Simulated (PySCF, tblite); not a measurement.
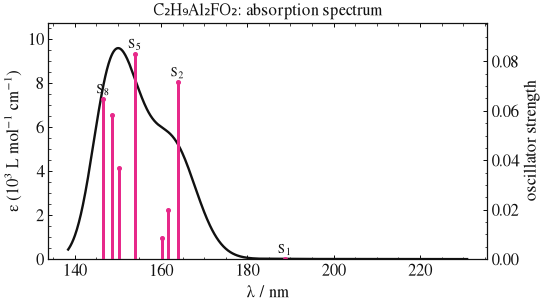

Computed absorption of C₂H₉Al₂FO₂, SMILES C[O+]1[AlH2-][O+](C)[AlH-]1[F], singlet. Vertical TDDFT excitations, CAM-B3LYP/def2-SVPD with PySCF 2.14.0, at a GFN2-xTB geometry (a minimum by its frequencies), gas phase. Only the first 8 singlet excitations are included; each is broadened by a Gaussian of 1/e half-width 0.33 eV. Sticks give oscillator strengths (right axis).

### Where is the lowest singlet, and is it bright?

S1 lies at 6.57 eV (189 nm) with f = 0.000, mainly HOMO → LUMO (85 %); it is dark or nearly so.

### Does any vertical transition fall in the visible?

No singlet lies below 3.1 eV (beyond 400 nm), so at this level no vertical transition falls in the visible.

### List the transitions behind the spectrum.

```csv
state,E (eV),λ (nm),f,main character
S1,6.57,189,0.000,HOMO → LUMO (85 %)
S2,7.57,164,0.072,HOMO → LUMO+3 (58 %)
S3,7.67,162,0.020,HOMO → LUMO+1 (54 %)
S4,7.74,160,0.008,HOMO−1 → LUMO (75 %)
S5,8.05,154,0.083,HOMO−2 → LUMO (36 %)
S6,8.26,150,0.037,HOMO−2 → LUMO (41 %)
S7,8.34,149,0.058,HOMO−3 → LUMO (30 %)
S8,8.45,147,0.065,HOMO−1 → LUMO+1 (36 %)
```

Caveats: the tight-binding geometry is rougher than a DFT one and adds to the error; core orbitals are frozen in the response.

Wall times with 16 atoms in the input: TDDFT CAM-B3LYP/def2-SVPD in PySCF, 1.7 min, on one thread of Arm Neoverse N1. The hosts were shared, so the times are rough.
